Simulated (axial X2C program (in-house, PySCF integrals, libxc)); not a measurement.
**Relativistic diatomic calculation, with input and output: MtLi**

System: MtLi, single determinant with Ω = 1.
Method: HF, two-component X2C with atomic mean-field Coulomb and Gaunt terms, Mt dyall-cv3z, Li dyall-cv3z (cores contracted) (axial X2C program (in-house, PySCF integrals, libxc)).

## Input
```
{"zs": [109, 3], "q": 0, "bas": ["dyall-cv3z", "dyall-cv3z"], "levels": ["PBE0", "HF", "TPSS"], "cc": true, "r0": 2.62, "thr": -2.0, "nmax": 90, "npts": 10, "nst": 2, "ntry": 6}
```

The line is the task of a batch: nuclear charges, charge, bases, the levels to run, a first guess of the distance and further settings. This report covers HF with spin-orbit coupling. The log is that of the reference distance 2.353 Å.

Hardware: 1 thread of Arm Neoverse N1, 98 GiB of memory available, shared host.

The run was one of a batch that the task file lists, launched with:
```bash
python <driver script> task.json out
```

## Output
```
two-component X2C + atomic mean field  HF
basis functions 262  fitting functions 1127  grid points 5083
iter        total energy     max residual
   1     -43856.708991166     3.40e+00
   2     -43856.755667363     2.36e-02
   3     -43856.756737775     6.15e-02
   4     -43856.757112083     2.54e-02
   5     -43856.757315837     6.90e-03
   6     -43856.757641071     3.64e-02
   7     -43856.758353080     6.56e-02
   8     -43856.759321903     9.95e-02
   9     -43856.760217778     1.27e-01
  10     -43856.762005775     1.39e-01
  11     -43856.766756403     9.13e-02
  12     -43856.774954586     8.03e-02
  13     -43856.777404782     5.81e-02
  14     -43856.779125166     9.04e-03
  15     -43856.780291817     2.43e-02
  16     -43856.781440018     2.88e-02
  17     -43856.782529182     1.07e-02
  18     -43856.783119662     5.71e-03
  19     -43856.784088395     1.68e-02
  20     -43856.784712770     1.44e-02
  21     -43856.785256802     4.38e-03
  22     -43856.785469464     3.58e-03
  23     -43856.785547730     3.17e-03
  24     -43856.785577726     8.57e-04
  25     -43856.785594022     1.35e-03
  26     -43856.785605863     2.12e-03
  27     -43856.785613743     1.50e-03
  28     -43856.785617708     3.74e-04
  29     -43856.785619152     2.07e-04
  30     -43856.785619724     7.41e-05
  31     -43856.785619906     1.23e-04
  32     -43856.785619968     3.26e-05
  33     -43856.785619991     1.12e-05
  34     -43856.785620001     3.25e-05
  35     -43856.785620006     4.75e-06
  36     -43856.785620008     7.36e-06
  37     -43856.785620008     3.55e-06
  38     -43856.785620008     6.09e-07
converged
one-electron -59142.53051085  Coulomb 15937.88285474  exact exchange -669.22406824  xc functional 0.00000000  nuclear repulsion 73.54056437  atomic mean-field constant -56.45446004
```

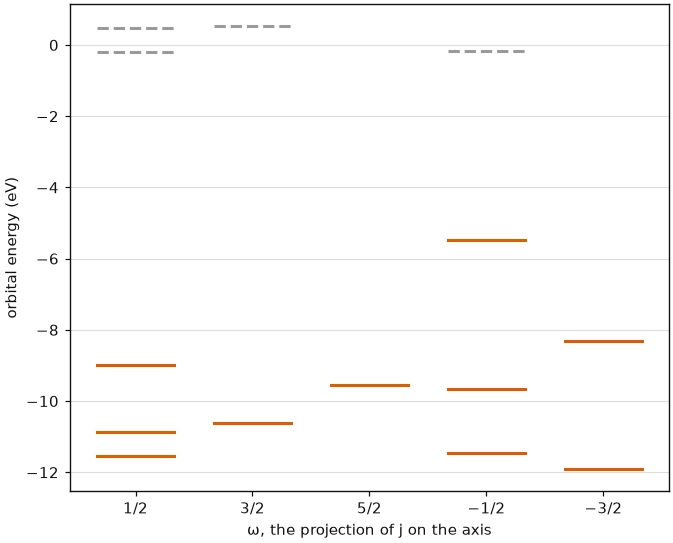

Fig. 1: Orbital energies near the frontier at 2.35 Å, filled (solid) and empty (dashed). The highest filled spinor (−1/2; 75 % Mt p, 11 % Li p) lies at −5.47 eV, the lowest empty one (1/2; 51 % Li s, 41 % Li p) at −0.18 eV.

## What the run reported

| quantity | value |
| --- | --- |
| outcome | not converged in a step after the SCF shown |
| wall time | 7.5 s |
| peak memory | 0.68 GiB |

## Diagnosis

The SCF whose log is shown converged, but a later step did not. The run therefore gave no full result. Hartree–Fock lacks correlation, so it usually binds too weakly.
